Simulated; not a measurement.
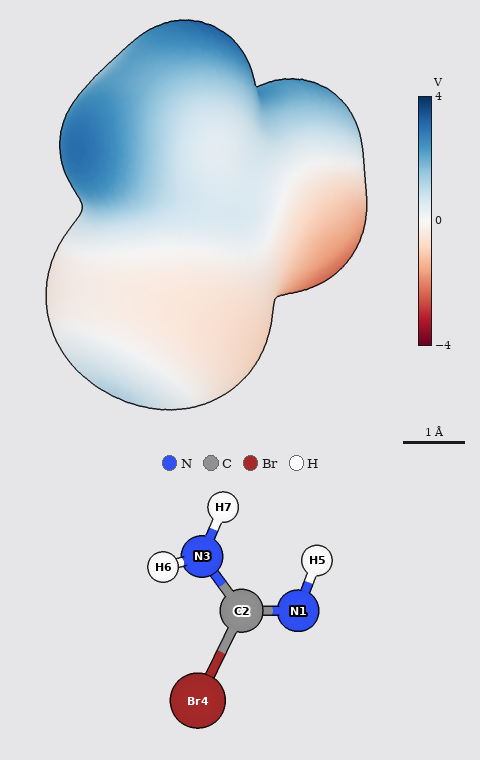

CH3BrN2. The molecular electrostatic potential painted on the density surface at 0.004 e/bohr³, seen at a tilt; red is negative and blue positive. The bare structure is drawn below in the same view.

Method: RKS PBE0-D4/def2-SVP.

Input

```
crystal:
  periodic: [false, false, false]
  atoms:
    - { symbol: "N", position_ang: [-1.0455, 0.8827, -0.3734] }
    - { symbol: C, position_ang: [-0.3875, -0.1383, -0.2979] }
    - { symbol: "N", position_ang: [0.832, -0.1912, 0.2056] }
    - { symbol: Br, position_ang: [-1.0669, -1.7546, -0.9158] }
    - { symbol: H, position_ang: [-0.5519, 1.7173, -0.0631] }
    - { symbol: H, position_ang: [1.45132, -0.95703, -0.12023] }
    - { symbol: H, position_ang: [1.35887, 0.69965, 0.27171] }
basis:
  gaussian: { orbitals: def2-SVP }
hamiltonian:
  xc: pbe0
  dispersion: d4
relax:
  f_tol: 0.015
  max_steps: 40
output:
  orbitals: {}
```

Launched as:

```sh
dft run input.yaml --threads 1 --pin off --max-ram 2048MiB --backend cpu --events-out ev --progress --plain --runs-dir out
```

The fields are those of the relaxed geometry.

Where is the surface potential most negative and most positive?

The most negative region (about −2.4 V, or −55 kcal/mol for a unit charge) lies over N1, the most positive (about +3.2 V, or +74 kcal/mol for a unit charge) over H7. Br4 shows a σ-hole: about +1.0 V, or +23 kcal/mol for a unit charge at the tip opposite its bond, against about −0.6 V, or −14 kcal/mol for a unit charge on its flanks. N1 is a likely acceptor of a hydrogen bond.

The PBE0-D4/def2-SVP relaxation behind this (7 atoms in its input) took 38 s (wall time) on one thread of Intel Xeon at 2.7 GHz, with a peak memory of 0.2 GiB. The host was shared, so the time is rough. The program was a development build.
